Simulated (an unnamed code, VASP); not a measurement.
# Zr (Zr slab) in two plane-wave programs

Aim: how closely do two programs agree when they are given the same cell, functional and k mesh? The structure shown is the end of the VASP relaxation below.

Main program and level: unnamed code; plane waves, with VASP 6.6.1 beside it; single point at PBE with D3(BJ).

## (1) The structure

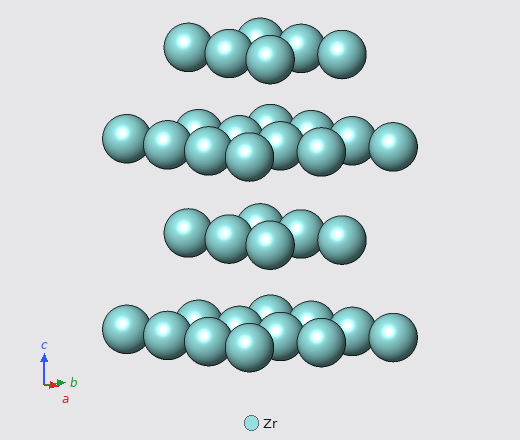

The cell as given, from the side, with the c axis up (zirconium light teal). 3×2×1 cells are drawn. Some periodic images of atoms are drawn too.

The cell holds 4 atoms: 4 Zr. Cell: a = 3.148 Å, b = 3.148 Å, c = 30.719 Å, α = 90.0°, β = 90.0°, γ = 120.0°. It derives from Zr. Vacuum lies along c.

As a file:

```xyz
4
Lattice="3.1481 0.0000 0.0000 -1.5741 2.7264 0.0000 0.0000 0.0000 30.7185" Properties=species:S:1:pos:R:3
Zr    0.0000    0.0000    8.0000
Zr    0.0000    1.8176   10.6266
Zr    0.0000    0.0000   13.2678
Zr    0.0000    1.8176   15.7542
```

## (2) VASP: relaxation, PBE with D3(BJ)

This run makes the geometry at which the two programs are then compared.

Lines of VASP's logs that name or quote its potential files are left out.

INCAR reads:

```
SYSTEM = Zr
PREC = Normal
ENCUT = 330
EDIFF = 1E-05
NELM = 120
ISMEAR = 1
SIGMA = 0.1
LREAL = .FALSE.
ALGO = Fast
GGA = PE
IVDW = 12
NBANDS = 30
LASPH = .TRUE.
LORBIT = 11
LWAVE = .FALSE.
LCHARG = .FALSE.
KPAR = 4
IBRION = 2
NSW = 30
ISIF = 2
EDIFFG = -0.03
POTIM = 0.4
MAXMIX = 40
IDIPOL = 3
LDIPOL = .TRUE.
DIPOL = 0.5 0.5 0.389
```

POSCAR reads:

```
Zr
1.0
    3.1481203130      0.0000000000      0.0000000000
   -1.5740601560      2.7263521650      0.0000000000
    0.0000000000      0.0000000000     30.7185339840
Zr
4
Selective dynamics
Direct
    0.0000000000      0.0000000000      0.2604290950  F F F
    0.3333333330      0.6666666670      0.3459338560  F F F
    0.0000000000      0.0000000000      0.4314386180  T T T
    0.3333333330      0.6666666670      0.5169433790  T T T
```

KPOINTS reads:

```
Automatic mesh
0
Gamma
9 9 1
0 0 0
```

Potentials, in the order of the species: Zr_sv (PBE family, release 64).

On the command line:

```console
$ mpirun -np 4 vasp_std
```

Numbers of over 12 decimals in the logs are rounded to 6 here.

What it wrote:

```text
[banner, memory and clock lines left out]
running    4 mpi-ranks, on    1 nodes
 distrk:  each k-point on    1 cores,    4 groups
 distr:  one band on    1 cores,    1 groups

 POSCAR found type information on POSCAR Zr
 POSCAR found :  1 types and       4 ions
 LDA part: xc-table for (Slater+PW92), standard interpolation
 POSCAR, INCAR and KPOINTS ok, starting setup
 FFT: planning ... GRIDC
 FFT: planning ... GRID_SOFT
 FFT: planning ... GRID
 WAVECAR not read
 entering main loop
       N       E                     dE             d eps       ncg     rms          rms(c)
DAV:   1     0.286103628436E+03    0.28610E+03   -0.22148E+04  1048   0.999E+02
DAV:   2     0.804770557584E+00   -0.28530E+03   -0.27752E+03   908   0.317E+02
DAV:   3    -0.320893063539E+02   -0.32894E+02   -0.32166E+02  1174   0.597E+01
DAV:   4    -0.350388829607E+02   -0.29496E+01   -0.29191E+01  1080   0.219E+01
DAV:   5    -0.352613392760E+02   -0.22246E+00   -0.22184E+00  1088   0.471E+00    0.208E+01
RMM:   6    -0.417776739236E+02   -0.65163E+01   -0.30615E+01   862   0.139E+01    0.118E+01
RMM:   7    -0.387552800351E+02    0.30224E+01   -0.22991E+01   829   0.134E+01    0.107E+01
RMM:   8    -0.409561900035E+02   -0.22009E+01   -0.86474E+00   885   0.824E+00    0.111E+01
RMM:   9    -0.322467709215E+02    0.87094E+01   -0.15659E+00   908   0.392E+00    0.336E+00
RMM:  10    -0.322008297928E+02    0.45941E-01   -0.40282E-01   956   0.214E+00    0.163E+00
RMM:  11    -0.323132062463E+02   -0.11238E+00   -0.42285E-01  1010   0.152E+00    0.187E+00
RMM:  12    -0.321848290212E+02    0.12838E+00   -0.90859E-02   966   0.117E+00    0.478E-01
RMM:  13    -0.321916465701E+02   -0.68175E-02   -0.59984E-02  1027   0.729E-01    0.454E-01
RMM:  14    -0.321844849915E+02    0.71616E-02   -0.12354E-02  1058   0.417E-01    0.125E-01
RMM:  15    -0.321848092801E+02   -0.32429E-03   -0.76801E-03  1142   0.248E-01    0.523E-02
RMM:  16    -0.321853218647E+02   -0.51258E-03   -0.43005E-03  1123   0.167E-01    0.510E-02
RMM:  17    -0.321854651402E+02   -0.14328E-03   -0.19088E-03  1053   0.117E-01    0.300E-02
RMM:  18    -0.321856131359E+02   -0.14800E-03   -0.11604E-03  1028   0.898E-02    0.165E-02
RMM:  19    -0.321857588866E+02   -0.14575E-03   -0.69450E-04   943   0.677E-02    0.126E-02
RMM:  20    -0.321858694649E+02   -0.11058E-03   -0.42560E-04   876   0.528E-02    0.103E-02
RMM:  21    -0.321859650084E+02   -0.95544E-04   -0.25072E-04   742   0.411E-02    0.401E-03
WARNING in EDDRMM: call to ZHEGV failed, returncode =   6  3      6
RMM:  22    -0.321860226481E+02   -0.57640E-04   -0.17273E-04   629   0.331E-02    0.244E-03
RMM:  23    -0.321860514529E+02   -0.28805E-04   -0.95342E-05   594   0.263E-02    0.176E-03
RMM:  24    -0.321860876178E+02   -0.36165E-04   -0.68201E-05   548   0.221E-02    0.123E-03
RMM:  25    -0.321861025524E+02   -0.14935E-04   -0.38038E-05   533   0.190E-02    0.963E-04
RMM:  26    -0.321861104310E+02   -0.78786E-05   -0.32521E-05   436   0.157E-02
   1 F= -.33829404E+02 E0= -.33828096E+02  d E =-.338294E+02
[... from here on, the cycles between the ionic steps are left out ...]
   2 F= -.33839726E+02 E0= -.33838511E+02  d E =-.103220E-01
   3 F= -.33855809E+02 E0= -.33854206E+02  d E =-.264041E-01
   4 F= -.33855880E+02 E0= -.33854213E+02  d E =-.264758E-01
   5 F= -.33855909E+02 E0= -.33854261E+02  d E =-.265044E-01
   6 F= -.33856676E+02 E0= -.33855044E+02  d E =-.766954E-03
[...]
WARNING in EDDRMM: call to ZHEGV failed, returncode =   8  4     12
   7 F= -.33858601E+02 E0= -.33857011E+02  d E =-.269217E-02
 curvature:  -4.80 expect dE=-0.109E-02 dE for cont linesearch -0.104E-02
 ZBRENT: increasing intervall
 opt :  16.4081  next Energy=   -33.860750 (dE=-0.484E-02)
 bond charge predicted
       N       E                     dE             d eps       ncg     rms          rms(c)
DAV:   1    -0.321860022979E+02    0.20520E-01   -0.98452E+00   720   0.228E+01    0.438E-01
RMM:   2    -0.321997268200E+02   -0.13725E-01   -0.16715E-01   721   0.302E+00    0.101E-01
RMM:   3    -0.322016611182E+02   -0.19343E-02   -0.22243E-02   898   0.810E-01    0.373E-02
RMM:   4    -0.322021539355E+02   -0.49282E-03   -0.47660E-03  1073   0.305E-01    0.174E-02
RMM:   5    -0.322022700762E+02   -0.11614E-03   -0.13246E-03  1101   0.138E-01    0.189E-02
RMM:   6    -0.322023687510E+02   -0.98675E-04   -0.52023E-04  1021   0.823E-02    0.158E-02
RMM:   7    -0.322023823085E+02   -0.13558E-04   -0.21365E-04   913   0.565E-02    0.124E-02
RMM:   8    -0.322024097748E+02   -0.27466E-04   -0.13309E-04   803   0.410E-02    0.109E-02
RMM:   9    -0.322024183141E+02   -0.85393E-05   -0.56568E-05   673   0.309E-02
   8 F= -.33860609E+02 E0= -.33859134E+02  d E =-.470023E-02
 curvature:  -9.92 expect dE=-0.280E-03 dE for cont linesearch -0.853E-04
 trial: gam=-0.11314 g(F)=  0.283E-04 g(S)=  0.000E+00 ort = 0.677E-04 (trialstep = 0.459E+01)
 search vector abs. value=  0.198E-04
 reached required accuracy - stopping structural energy minimisation
```

Parts of OUTCAR (step 2):

```text
ion  position               nearest neighbor table
   1  0.000  0.000  0.260-   2 3.19   2 3.19   2 3.19
   2  0.333  0.667  0.346-   1 3.19   1 3.19   1 3.19   3 3.19   3 3.19   3 3.19
   3  0.000  0.000  0.431-   4 3.19   4 3.19   4 3.19   2 3.19   2 3.19   2 3.19
   4  0.333  0.667  0.517-   3 3.19   3 3.19   3 3.19

  LATTYP: Found a hexagonal cell.
 ALAT       =     3.1481203130
 C/A-ratio  =     9.7577382469

 Subroutine GETGRP returns: Found 12 space group operations
 (whereof  6 operations were pure point group operations)

The static configuration has the point symmetry C_3v.
 The point group associated with its full space group is D_3d.

 Found     12 irreducible k-points:

   k-points           NKPTS =     12   k-points in BZ     NKDIM =     12   number of bands    NBANDS=     30

   dimension x,y,z NGX =    14 NGY =   14 NGZ =  140
   dimension x,y,z NGXF=    28 NGYF=   28 NGZF=  280

   ENCUT  =  330.0 eV  24.25 Ry    4.92 a.u.   4.66  4.66 45.50*2*pi/ulx,y,z

   NELECT =      48.0000    total number of electrons

 k-points in reciprocal lattice and weights: Automatic mesh
   0.00000000  0.00000000  0.00000000       0.012
   0.11111111 -0.00000000  0.00000000       0.074
   0.22222222 -0.00000000  0.00000000       0.074
   0.33333333 -0.00000000  0.00000000       0.074
   0.44444444 -0.00000000  0.00000000       0.074
   0.11111111  0.11111111  0.00000000       0.074
   0.22222222  0.11111111  0.00000000       0.148
   0.33333333  0.11111111  0.00000000       0.148
   0.44444444  0.11111111  0.00000000       0.074
   0.22222222  0.22222222  0.00000000       0.074
   0.33333333  0.22222222  0.00000000       0.148
   0.33333333  0.33333333  0.00000000       0.025

 Edisp (eV)   -1.65207

 dipolmoment           0.000000      0.000000      0.000800 electrons x Angstroem

 average (electrostatic) potential at core
       1 -83.2822       2 -82.8732       3 -82.8157       4 -83.2127

 E-fermi :   0.4794

 k-point     1 :       0.0000    0.0000    0.0000
  band No.  band energies     occupation
    ...
     18      -3.9486      2.00000
     19      -3.0654      2.00000
     20      -2.6227      2.00000
     21       0.2456      2.00463
     22       0.4691      1.17283
     23       0.8513     -0.00000
     24       1.0572     -0.00000
     25       1.3724     -0.00000
     26       1.3726     -0.00000
     27       1.4751     -0.00000
    ...

 k-point     2 :       0.1111   -0.0000    0.0000
  band No.  band energies     occupation
    ...
     18      -3.5985      2.00000
     19      -2.7055      2.00000
     20      -2.2642      2.00000
     21       0.0956      2.00000
     22       0.4642      1.25307
     23       0.6041     -0.07077
     24       0.7295     -0.00231
     25       1.0145     -0.00000
     26       1.0970     -0.00000
     27       1.4131     -0.00000
    ...

 k-point     3 :       0.2222   -0.0000    0.0000
  band No.  band energies     occupation
    ...
     20      -1.5301      2.00000
     21      -0.4275      2.00000
     22      -0.1252      2.00000
     23       0.0440      2.00000
     24       0.3491      2.06923
     25       0.5422      0.13554
     26       0.7579     -0.00059
     27       1.2378     -0.00000
     28       1.3351     -0.00000
     29       2.1434     -0.00000
    ...

 Edisp (eV)   -1.65819

  Total      -1.50558    -1.50558    -1.77609    -0.00000    -0.00000     0.00000
  in kB      -9.14914    -9.14914   -10.79298    -0.00000    -0.00000     0.00000
  external pressure =       -9.70 kB  Pullay stress =        0.00 kB

  energy-cutoff  :      330.00
  volume of cell :      263.65
      direct lattice vectors                 reciprocal lattice vectors
     3.148120313  0.000000000  0.000000000     0.317649867  0.183395236  0.000000000
    -1.574060156  2.726352165  0.000000000     0.000000000  0.366790473  0.000000000
     0.000000000  0.000000000 30.718533984     0.000000000  0.000000000  0.032553637

 POSITION                                       TOTAL-FORCE (eV/Angst)
 -----------------------------------------------------------------------------------
      0.00000      0.00000      8.00000         0.000000      0.000000      0.439910
     -0.00000      1.81757     10.62658         0.000000      0.000000     -0.414134
      3.14812      0.00000     13.26778         0.000000      0.000000     -0.027037
     -0.00000      1.81757     15.75425        -0.000000     -0.000000      0.001261
 -----------------------------------------------------------------------------------
    total drift:                                0.000005     -0.000002      0.002854

  FREE ENERGIE OF THE ION-ELECTRON SYSTEM (eV)
  ---------------------------------------------------
  free  energy   TOTEN  =       -33.8606090943 eV

  energy  without entropy=      -33.8561828545  energy(sigma->0) =      -33.85913368

 reached required accuracy - stopping structural energy minimisation

 vacuum level on the upper side and lower side of the slab         4.723         4.705

 total charge
# of ion       s       p       d       tot
------------------------------------------
    1        2.240   5.929   1.655   9.824
    2        2.233   5.957   1.667   9.858
    3        2.239   5.961   1.691   9.891
    4        2.248   5.930   1.685   9.863
--------------------------------------------------
tot          8.960  23.777   6.698  39.436

[... 3 further parts left out ...]
```

CONTCAR:

```
Zr
   1.00000000000000
     3.1481203130000002    0.0000000000000000    0.0000000000000000
    -1.5740601560000000    2.7263521650000002    0.0000000000000000
     0.0000000000000000    0.0000000000000000   30.7185339840000005
  Zr
     4
Selective dynamics
Direct
     0.0000000000000000    0.0000000000000000    0.2604290949999992   F   F   F
     0.3333333329999988    0.6666666670000012    0.3459338560000020   F   F   F
     1.0000000000000000    0.0000000000000000    0.4319145780805791   T   T   T
     0.3333333329999988    0.6666666670000012    0.5128580782561406   T   T   T
```

## (3) the unnamed code: single point, PBE with D3(BJ)

The unnamed code runs on its default PAW (the set named soft_2) files.

The same cell, functional, mesh and smearing now go to the unnamed code, which takes its cutoff from its data sets.

input.yaml reads:

```yaml
crystal:
  lattice:
    - [3.14812031, 0.0, 0.0]
    - [-1.57406016, 2.72635217, 0.0]
    - [0.0, 0.0, 30.71853398]
  atoms:
    - { symbol: Zr, position: [0.0, 0.0, 0.26042909] }
    - { symbol: Zr, position: [0.33333333, 0.66666667, 0.34593386] }
    - { symbol: Zr, position: [0.0, 0.0, 0.43191458] }
    - { symbol: Zr, position: [0.33333333, 0.66666667, 0.51285808] }
hamiltonian:
  xc: pbe
  pseudopotentials: { kind: paw }
  dispersion: d3bj
kpoints:
  mp_grid: { grid: [9, 9, 1] }
scf:
  occupations: { method: methfessel_paxton, width: 0.1 }
  n_extra_bands: 5
efield:
  axis: 3
  dipole_correction: true
  ramp_width: 0.04
output:
  forces: true
  eigenvalues: true
```

On the command line:

```console
$ dft run input.yaml --threads 4 --pin off --max-ram 9216MiB --backend cpu --events-out ev --progress --plain --runs-dir out
```

What it wrote:

```text
scf.n_extra_bands = 5 over 24 filled bands (N_el = 48.0): the run solves 29 bands
Engine: dft, aarch64-unknown-linux-gnu
Pseudopotentials: kind: paw
Pseudopotential: Zr, paw, valence charge 12, recommended cutoff 420 eV (normal), Zr.paw
Functional definition: PBE
  parameter kappa = 0.804
  parameter beta = 0.066725
  exchange = pbe_x(kappa = kappa, mu = beta*pi^2/3)
  correlation = pbe_c(beta = beta)
Crystal: 4 atoms, lattice volume = 263.654 Å³
Basis set: ecut = 420 eV, 5095 PW (Γ), exchange–correlation on 48×48×432 points (8 copies of the dense FFT grid, shifted against one another)
Bands: 29, of which v1, the nominal top of the filled ones, is band 24 counted from 1 (23 counted from 0)
Symmetry: 6 space group operations
Space group: P3m1 (ITA 156), of the structure as read, at distance tolerance 6.4e-5 Å
k-points: 12 of 81 (time reversal used)
Non-local potential: Zr, projectors of the file, l = 0: 3, l = 1: 2, l = 2: 2, l = 3: 2
PAW form: soft (Blöchl's): semilocal exchange-correlation on the pseudo side does not see the compensation charge
PAW one-centre angular grid: Zr, 590 points (default); XC on 64 Gauss nodes
Initial density: superposition of atomic densities (neutral atoms: chi_scale 0, normalization atom), corrected by the library's trained network
Initial wavefunctions: pseudopotential atomic-orbital guess
Functional: x = pbe(κ = 0.804, μ = 0.219515), c = pbe(β = 0.066725)
SCF iter   1: F=—  HF=-16735.184393 eV  |F-HF|=—  |Δ(HF+E_count)|=         —  Δρ=6.02e-3  dr2=1.72e0  ethr=1.77e-3  p=-0.002 e·Å  D=-1.05e-3 V/Å  ΔV_dip=0.03 eV  dr2_dipole=7.96e-3  V_vac-E_F(+/−)=4.36/4.32 eV  ⟨swp⟩=7.8  Hψ=1644  notcnv=0
efield: sawtooth ramp at fractional position 0.8666 (placed from the atoms, in the widest stretch of the axis that holds none; the zero of the levels goes with the place), width 0.0400; the density the first Hamiltonian is built on has a dipole p = -0.002 e·Å; the dipole correction subtracts the counter field D = -1.05e-3 V/Å, which shifts the + side's vacuum level by +0.03 eV against the − side's; the planar-averaged density in the ramp window peaks in size at 8.8e-7 e/Å³
preconditioner: auto → LDOS  [metal: Δε(μ)=0.044 eV  Ē_g=2.356 eV  σ=0.100 eV  W_gap=0.35  n_scr=20 (ndim 8)  ℏωp=9.1 eV  f_vac=0.592  D(μ)=6.61/eV (n_scr^D=20)  β→1.0]
SCF iter   2: F=—  HF=-16735.147583 eV  |F-HF|=—  |Δ(HF+E_count)|=   3.68e-2  S|Δr|=    0.00e0  Δρ=2.78e-3  dr2=1.25e-1  ethr=1.77e-3  p=-0.002 e·Å  D=-1.10e-3 V/Å  ΔV_dip=0.03 eV  dr2_dipole=5.82e-3  V_vac-E_F(+/−)=4.29/4.26 eV  ⟨swp⟩=1.3  Hψ=454  notcnv=0
SCF iter   3: F=—  HF=-16735.143837 eV  |F-HF|=—  |Δ(HF+E_count)|=   3.75e-3  S|Δr|=    0.00e0  Δρ=8.07e-4  dr2=1.63e-2  ethr=2.61e-4  p=-0.001 e·Å  D=-9.31e-4 V/Å  ΔV_dip=0.03 eV  dr2_dipole=7.14e-4  V_vac-E_F(+/−)=4.28/4.25 eV  ⟨swp⟩=1.2  Hψ=353  notcnv=0
SCF iter   4: F=—  HF=-16735.144116 eV  |F-HF|=—  |Δ(HF+E_count)|=   2.78e-4  S|Δr|=    0.00e0  Δρ=2.50e-4  dr2=1.65e-3  ethr=3.40e-5  p=-0.001 e·Å  D=-8.15e-4 V/Å  ΔV_dip=0.03 eV  dr2_dipole=5.63e-5  V_vac-E_F(+/−)=4.27/4.24 eV  ⟨swp⟩=1.2  Hψ=352  notcnv=0
SCF iter   5: F=—  HF=-16735.144163 eV  |F-HF|=—  |Δ(HF+E_count)|=   4.77e-5  S|Δr|=    0.00e0  Δρ=7.37e-5  dr2=3.75e-5  ethr=3.44e-6  p=-0.001 e·Å  D=-7.40e-4 V/Å  ΔV_dip=0.02 eV  dr2_dipole=5.71e-6  V_vac-E_F(+/−)=4.26/4.23 eV  ⟨swp⟩=1.7  Hψ=377  notcnv=0
SCF iter   6: F=—  HF=-16735.144151 eV  |F-HF|=—  |Δ(HF+E_count)|=   1.23e-5  S|Δr|=    0.00e0  Δρ=3.21e-5  dr2=2.15e-5  ethr=7.80e-8  p=-0.001 e·Å  D=-6.84e-4 V/Å  ΔV_dip=0.02 eV  dr2_dipole=3.50e-6  V_vac-E_F(+/−)=4.25/4.23 eV  ⟨swp⟩=2.0  Hψ=454  notcnv=0
SCF iter   7: F=—  HF=-16735.144153 eV  |F-HF|=—  |Δ(HF+E_count)|=   1.73e-6  S|Δr|=    0.00e0  Δρ=1.21e-5  dr2=1.10e-6  ethr=4.48e-8  p=-0.001 e·Å  D=-6.51e-4 V/Å  ΔV_dip=0.02 eV  dr2_dipole=2.45e-8  V_vac-E_F(+/−)=4.25/4.23 eV  ⟨swp⟩=1.6  Hψ=362  notcnv=0
SCF iter   8: F=—  HF=-16735.144153 eV  |F-HF|=—  |Δ(HF+E_count)|=   2.65e-7  S|Δr|=    0.00e0  Δρ=4.04e-6  dr2=2.21e-7  ethr=2.29e-9  p=-0.001 e·Å  D=-6.34e-4 V/Å  ΔV_dip=0.02 eV  dr2_dipole=4.15e-8  V_vac-E_F(+/−)=4.25/4.23 eV  ⟨swp⟩=2.2  Hψ=445  notcnv=0
SCF iter   9: F=-16735.144153 eV  HF=-16735.144153 eV  |F-HF|=1.31e-8  |Δ(HF+E_count)|=   7.91e-8  S|Δr|=    0.00e0  Δρ=1.04e-6  dr2=5.92e-9  ethr=2.08e-10  p=-0.001 e·Å  D=-6.26e-4 V/Å  ΔV_dip=0.02 eV  dr2_dipole=2.66e-12  V_vac-E_F(+/−)=4.25/4.23 eV  ⟨swp⟩=6.4  Hψ=1378  notcnv=0
SCF 1 converged in 9 iterations: F = -16735.144153 eV  dr2 = 5.92e-9
  greatest PAW one-centre occupation: 0.996 electrons in one spin orbital (limit 2), on the Zr atom at site 3 (counted from 0), in its partial waves of l = 0
SCF converged after 9 iterations
Stability not checked: this state was not tested for a lower state beside it, because cold or Methfessel-Paxton smearing, or corrected tetrahedra, fill the levels in a way that the test cannot read (fill_not_monotonic; see scf.lower_state_search)
Free energy (F): -16735.144153 eV
Harris-Foulkes:  -16735.144153 eV  (|F-HF|=1.31e-8)
Internal energy: -16735.139723 eV  (E = F + TS)
E sigma→0 (E₀):  -16735.143046 eV
Entropy (-TS):   -0.004430 eV (-1.108 meV/atom)
Fermi energy:    2.252462 eV
Dipole field:    D = -0.000624 V/Å  (p = -0.000909 e·Å, saw-weighted, corrected)
Work function:   Φ+ = 4.2500 eV   Φ− = 4.2308 eV
Levels:          The Fermi level and band energies are counted from a zero that moves with the ramp; work functions are not
--- Per-component energies (eV) ---
  E_band       = -946.418473
  E_kinetic    = 1330.764402
  E_local      = -58173.786726  (includes V_loc(G=0)·N_el)
  E_nonlocal   = 324.369414
  E_hartree    = 28328.115616
  E_xc         = -644.616927
  E_vxc        = -761.042631  (∫ρ·V_xc dr)
  E_paw        = -11817.058186  (= ΣΔE_a)
  E_vpaw       = -322.960873  (= ΣTr[D̂ρ^β])
  E_aug_tail   = 0.000100  (compensation charges beyond the density's cutoff)
  E_efield     = 0.000000  (sawtooth field / dipole correction)
  E_vefield    = 0.001049  (∫n·V_field dr)
  E_ewald      = 23918.731026
  E_disp       = -1.658444  (pairwise vdW)
  E_smearing   = -0.004430  (= −TS)
  E_closure    = 0.000000  (closes the sum)
  Σ components = -16735.144153   (vs F -16735.144153, Δ=0.00e0)
--- Forces (eV/Å), atoms counted from 1 ---
  atom   1  Zr     0.00000000    -0.00000000     0.44765393
  atom   2  Zr    -0.00000000     0.00000000    -0.41590446
  atom   3  Zr     0.00000000    -0.00000000    -0.01834482
  atom   4  Zr    -0.00000000     0.00000000    -0.01338847
  max |Σ_I F_I| component: 1.62e-5 eV/Å
--- Band table (eV; the first three rows and the last of 12) ---
  k-point 0: bands = [... 20 lower, 2.0187, 2.2424, 2.6245, 2.8312, 3.1462, 3.1462, 3.2490, 3.2490, ... 1 higher]
  k-point 1: bands = [... 20 lower, 1.8691, 2.2374, 2.3777, 2.5032, 2.7880, 2.8702, 3.1867, 3.2776, ... 1 higher]
  k-point 2: bands = [... 20 lower, 1.3464, 1.6479, 1.8179, 2.1220, 2.3150, 2.5315, 3.0110, 3.1084, ... 1 higher]
  k-point 11: bands = [... 20 lower, 1.2730, 1.4986, 1.6004, 2.3486, 2.3621, 2.4000, 2.4400, 2.5197, ... 1 higher]
```

The job ended after 1.8 s (4 threads of Arm Neoverse V2, shared host; peak memory 0.53 GiB).

## (4) Differences

Known differences besides the PAW data sets themselves: the cutoff is 420 eV in the unnamed code and 330 eV in VASP (PREC = Normal). Total energies have different zeros and are not compared.

Forces (eV/Å; atoms numbered as in POSCAR):

| atom | unnamed code x, y, z | VASP x, y, z |
| --- | --- | --- |
| Zr1 | 0.000, 0.000, 0.448 | 0.000, 0.000, 0.440 |
| Zr2 | 0.000, 0.000, -0.416 | 0.000, 0.000, -0.414 |
| Zr3 | 0.000, 0.000, -0.018 | 0.000, 0.000, -0.027 |
| Zr4 | 0.000, 0.000, -0.013 | 0.000, 0.000, 0.001 |

The forces differ by 5.4 meV/Å r.m.s., which is 3.1 % of the r.m.s. force of 0.17 eV/Å (both taken over all components, held atoms included).

## (5) Results

```json
{
 "r.m.s. force difference (single point, PBE with D3(BJ))": "5.4 meV/Å"
}
```

In words: The r.m.s. force difference is 5.4 meV/Å (single point, PBE with D3(BJ)), within the 12 meV/Å picked in this series as the mark of a large difference. Differences of this kind measure data sets and numerical settings, not the functional's error against experiment.

[Lines on the potential files, build, host, timing and source positions are cut from VASP's logs without a mark.]

[Logs are printed without paths, hosts, clocks, repeated set-up lines and the standing remarks that a program may print on its own settings, such as how far it seeks lower states.]

[Hosts, paths, dates, database ids (printed as entryN), source tags and the programs' standing remarks are cut or masked in the printed files.]
